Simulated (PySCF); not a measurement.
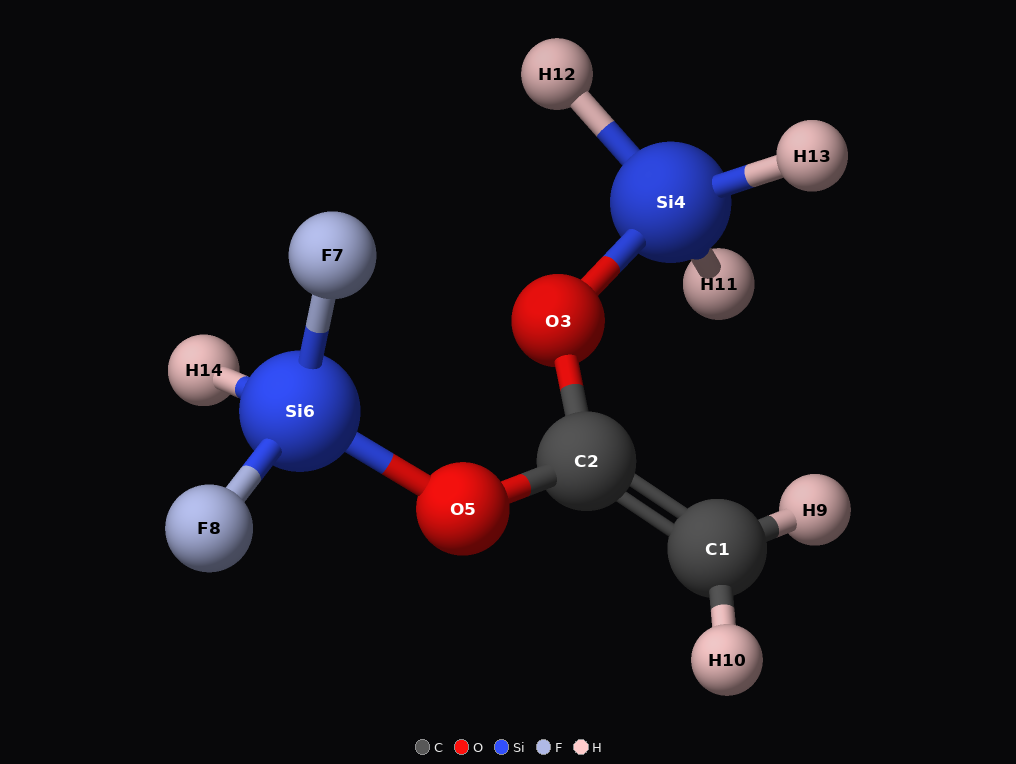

Computed geometry: GFN2-xTB optimisation. No frequency run is at hand to confirm it as a minimum. Method: B3LYP/pcJ-1 indirect spin-spin coupling, non-relativistic, gas phase (PySCF 2.14.0). Isotopes: 13C, 19F, 1H, 17O, 29Si.

Give the spin–spin coupling constants of these pairs, with the number of bonds between them: O3/Si4, Si4/H13, Si6/H14, C2/Si6, O5/F7, F7/H14, F7/F8, F8/H14, C1/Si6, C1/Si4, C2/F8, C2/F7, O3/Si6.

```
    pair  bonds apart  J (Hz)
 O3, Si4            1   −23.9
Si4, H13            1  −235.2
Si6, H14            1  −383.7
 C2, Si6            2     0.7
  O5, F7            2     4.3
 F7, H14            2    88.9
  F7, F8            2  −102.7
 F8, H14            2    78.7
 C1, Si6            3    −4.0
 C1, Si4            3    −2.1
  C2, F8            3     4.8
  C2, F7            3    −2.1
 O3, Si6            3     1.8
```

Density functionals are unreliable for couplings to fluorine, so those rows may be far off.

The geometry is semi-empirical. Around Si such bond lengths and angles can be off by a tenth of an ångström or more and by several degrees, and values that hang on the shape move with them.

Cost: the B3LYP/pcJ-1 indirect spin-spin coupling run behind this (14 atoms in its input) needed 3.4 min of wall time on one thread of Arm Neoverse N1, with a peak memory of 1.1 GiB. The host was shared with other jobs.
